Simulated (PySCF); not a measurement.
Spin–spin coupling calculation of C3H7F3N (charge +1)

System: C3H7F3N, charge +1, SMILES C[NH2+]CC(F)(F)F.
Method: CAM-B3LYP/6-31G indirect spin-spin coupling, non-relativistic, gas phase (PySCF 2.14.0).

The geometry comes from this level: GFN2-xTB. Figures and captions count atoms from 1; the log counts them from 0 in places.

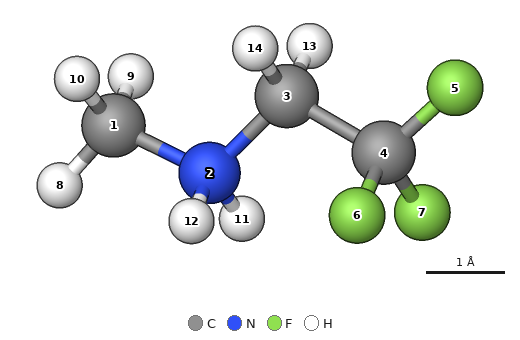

**Figure 1.** The structure (ball-and-stick view, seen at a tilt; atoms are numbered from 1 in the order of the input). Bond lengths as drawn: C–C 1.54 Å, C–F 1.31 to 1.34 Å, C–H 1.09 Å, C–N 1.48 Å and H–N 1.03 Å.

## Input file
```
{"job": {"kind": "j", "xc": "CAM-B3LYP", "basis": "6-31G"}, "charge": 1, "multiplicity": 1}
C      1.911806    -0.005473     0.036012
N      0.516446    -0.492475    -0.038047
C     -0.468189     0.589253    -0.258463
C     -1.886679    -0.012930    -0.321369
F     -2.804041     0.906803    -0.514600
F     -1.944881    -0.915366    -1.307287
F     -2.143582    -0.667259     0.817100
H      2.590807    -0.840123     0.198796
H      2.020470     0.698393     0.859044
H      2.185270     0.491831    -0.892755
H      0.282541    -0.988561     0.836717
H      0.437389    -1.181873    -0.802594
H     -0.433146     1.312294     0.562770
H     -0.264888     1.105014    -1.202469
```

The first line tells a small driver script what to run in PySCF; the rest is the geometry in Å.

Run on 1 CPU thread, shared host.

Command:
```bash
OMP_NUM_THREADS=1 python <driver script> task.json out
```

## What the program printed
```
coarse grid: 11920 points
cycle   1  E = -472.0767149989  dE =  1.606e+00  |g| = 9.638e-01  |ddm| = 3.236e+00
cycle   2  E = -472.0217315350  dE =  5.498e-02  |g| = 1.248e+00  |ddm| = 1.878e+00
cycle   3  E = -472.2879637782  dE = -2.662e-01  |g| = 4.286e-02  |ddm| = 8.932e-01
cycle   4  E = -472.2883148205  dE = -3.510e-04  |g| = 2.359e-02  |ddm| = 5.888e-02
cycle   5  E = -472.2884170169  dE = -1.022e-04  |g| = 5.891e-03  |ddm| = 1.970e-02
cycle   6  E = -472.2884240728  dE = -7.056e-06  |g| = 1.386e-03  |ddm| = 5.142e-03
final grid: 117032 points
cycle   7  E = -472.2679240958  dE = -1.316e-05  |g| = 4.773e-03  |ddm| = 1.309e-02
cycle   8  E = -472.2679239967  dE =  9.906e-08  |g| = 5.218e-03  |ddm| = 7.594e-03
cycle   9  E = -472.2679289019  dE = -4.905e-06  |g| = 4.051e-04  |ddm| = 3.727e-03
cycle  10  E = -472.2679289361  dE = -3.419e-08  |g| = 9.548e-05  |ddm| = 3.452e-04
cycle  11  E = -472.2679289382  dE = -2.149e-09  |g| = 1.731e-05  |ddm| = 1.203e-04
cycle  12  E = -472.2679289383  dE = -7.765e-11  |g| = 3.611e-06  |ddm| = 1.923e-05
```

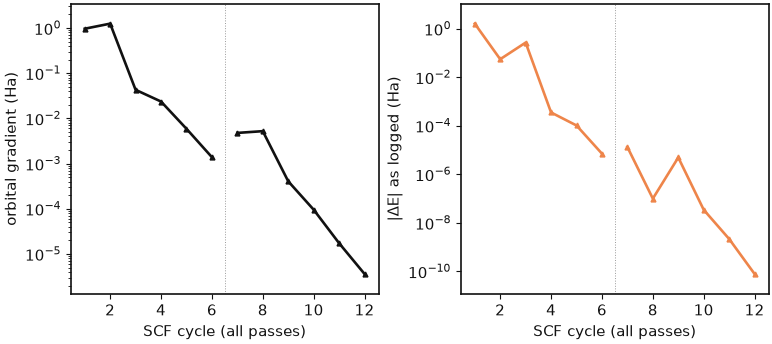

**Figure 2.** Convergence of the self-consistent field: orbital gradient and size of the energy change against the SCF cycle. The dotted line marks the change from a coarse to the final integration grid. The first 6 cycles use a coarse grid, the final grid takes over at cycle 7, and the field converges after 12 cycles in all.

```
converged SCF energy = -472.2679289383

Indirect spin-spin couplings (Hz)
  i      j    bonds     total        FC       PSO       DSO        SD
  0 C    1 N    1     -9.039    -7.638    -0.580    -0.087    -0.735
  0 C    2 C    2     -0.356    -0.246    -0.122     0.012         -
  0 C    3 C    3      4.449     4.448     0.036    -0.034         -
  0 C    4 F    4      0.622     0.298     0.296    -0.240     0.269
  0 C    7 H    1    160.367   159.219     0.467     0.681         -
  0 C    8 H    1    161.711   160.574     0.423     0.714         -
  0 C    9 H    1    161.751   160.614     0.423     0.714         -
  0 C   10 H    2     -3.544    -3.529     0.265    -0.280         -
  0 C   11 H    2     -3.547    -3.533     0.265    -0.280         -
  0 C   12 H    3      1.777     1.720     0.032     0.026         -
  0 C   13 H    3      1.783     1.725     0.032     0.026         -
  1 N    2 C    1    -10.135    -9.031    -0.277    -0.116    -0.710
  1 N    3 C    2      0.188     0.175     0.031    -0.046     0.027
  1 N    4 F    3     -1.804    -1.302    -0.396     0.119    -0.226
  1 N    5 F    3      0.395     0.035     0.397    -0.064     0.028
  1 N    6 F    3      0.382     0.017     0.402    -0.064     0.027
  1 N    7 H    2     -0.442    -0.372    -0.164     0.062     0.031
  1 N    8 H    2      0.473     0.570    -0.167     0.055     0.016
  1 N    9 H    2      0.472     0.569    -0.167     0.055     0.016
  1 N   10 H    1    -78.282   -76.560    -1.431    -0.456     0.166
  1 N   11 H    1    -78.283   -76.561    -1.432    -0.456     0.166
  1 N   12 H    2      0.280     0.395    -0.147     0.010     0.022
  1 N   13 H    2      0.279     0.395    -0.147     0.010     0.022
  2 C    3 C    1     75.998    76.381    -0.798     0.415         -
  2 C    4 F    2     43.320    45.987    -3.251     0.125     0.460
  2 C    5 F    2     32.533    33.161    -2.118     0.149     1.341
  2 C    6 F    2     32.527    33.175    -2.130     0.150     1.332
  2 C    7 H    3      9.086     9.373     0.142    -0.430         -
  2 C    8 H    3      2.053     1.962    -0.001     0.092         -
  2 C    9 H    3      2.053     1.962    -0.001     0.092         -
  2 C   10 H    2     -3.439    -3.528     0.171    -0.082         -
  2 C   11 H    2     -3.439    -3.528     0.171    -0.082         -
  2 C   12 H    1    174.748   173.353     0.223     1.172         -
  2 C   13 H    1    174.774   173.379     0.223     1.172         -
  3 C    4 F    1   -344.482  -314.026   -37.884     1.694     5.734
  3 C    5 F    1   -335.248  -316.693   -28.500     1.706     8.238
  3 C    6 F    1   -335.187  -316.686   -28.458     1.706     8.252
  3 C    7 H    4      2.027     2.110     0.118    -0.201         -
  3 C    8 H    4     -0.197    -0.195     0.097    -0.098         -
  3 C    9 H    4     -0.196    -0.195     0.097    -0.098         -
  3 C   10 H    3      1.656     1.441    -0.102     0.318         -
  3 C   11 H    3      1.667     1.451    -0.102     0.318         -
  3 C   12 H    2     -5.582    -5.961     0.003     0.376         -
  3 C   13 H    2     -5.557    -5.935     0.003     0.374         -
  4 F    5 F    2    139.342    88.575    -0.770     0.005    51.532
  4 F    6 F    2    139.449    88.449    -0.577     0.005    51.572
  4 F    7 H    5      1.318     1.752     0.597    -1.079     0.048
  4 F   10 H    4     -1.625    -0.554     0.361    -1.310    -0.122
  4 F   11 H    4     -1.624    -0.553     0.362    -1.311    -0.121
  4 F   12 H    3     -1.864    -1.846     0.237     0.272    -0.528
  4 F   13 H    3     -1.879    -1.859     0.239     0.265    -0.524
  5 F    6 F    2    112.303    79.365   -20.612     0.199    53.351
  5 F    7 H    5     -0.249     0.131     0.286    -0.665    -0.000
  5 F    8 H    5      0.584     1.086     0.543    -0.988    -0.057
  5 F    9 H    5     -0.254    -0.010     0.185    -0.383    -0.046
  5 F   10 H    4      0.178     0.010     0.661    -0.176    -0.318
  5 F   12 H    3     12.432    13.798     0.557    -1.913    -0.010
  5 F   13 H    3     -0.541    -1.063     0.672     0.288    -0.439
  6 F    7 H    5     -0.250     0.129     0.285    -0.665    -0.000
  6 F    8 H    5     -0.255    -0.010     0.185    -0.384    -0.046
  6 F    9 H    5      0.592     1.095     0.543    -0.988    -0.058
  6 F   11 H    4      0.173     0.007     0.656    -0.171    -0.318
  6 F   12 H    3     -0.535    -1.056     0.673     0.290    -0.442
  6 F   13 H    3     12.436    13.804     0.555    -1.913    -0.010
  7 H    8 H    2    -20.754   -19.165     0.980    -2.569         -
  7 H    9 H    2    -20.725   -19.133     0.981    -2.572         -
  7 H   10 H    3      2.410     2.744     0.047    -0.381         -
  7 H   11 H    3      2.411     2.745     0.048    -0.381         -
  7 H   12 H    4     -1.218    -0.293     0.586    -1.512         -
  7 H   13 H    4     -1.217    -0.291     0.587    -1.513         -
  8 H    9 H    2    -20.153   -18.615     0.958    -2.496         -
  8 H   10 H    3      2.703     3.087     0.061    -0.445         -
  8 H   11 H    3     12.152    14.313     1.177    -3.338         -
  8 H   12 H    4      0.654    -0.216    -0.625     1.495         -
  8 H   13 H    4     -0.391    -0.094     0.162    -0.460         -
  9 H   10 H    3     12.151    14.312     1.177    -3.338         -
  9 H   11 H    3      2.705     3.089     0.060    -0.444         -
  9 H   12 H    4     -0.394    -0.095     0.164    -0.462         -
  9 H   13 H    4      0.656    -0.216    -0.627     1.499         -
 10 H   11 H    2    -18.609   -16.971     1.216    -2.854         -
 10 H   12 H    3      2.894     2.959     0.035    -0.101         -
 10 H   13 H    3     12.053    14.019     1.184    -3.151         -
 11 H   12 H    3     12.075    14.041     1.184    -3.150         -
 11 H   13 H    3      2.880     2.948     0.036    -0.104         -
 12 H   13 H    2    -19.725   -19.066     0.870    -1.529         -
```

## Key numbers

- outcome: converged
- total energy: −472.267929 hartree
- HOMO: −17.22 eV
- LUMO: −3.35 eV
- wall time: 14 s
- peak memory: 0.59 GiB

Settings chosen away from the usual ones: CAM-B3LYP/6-31G.

Hardware: one thread of Arm Neoverse V1. The machine was shared with other jobs.
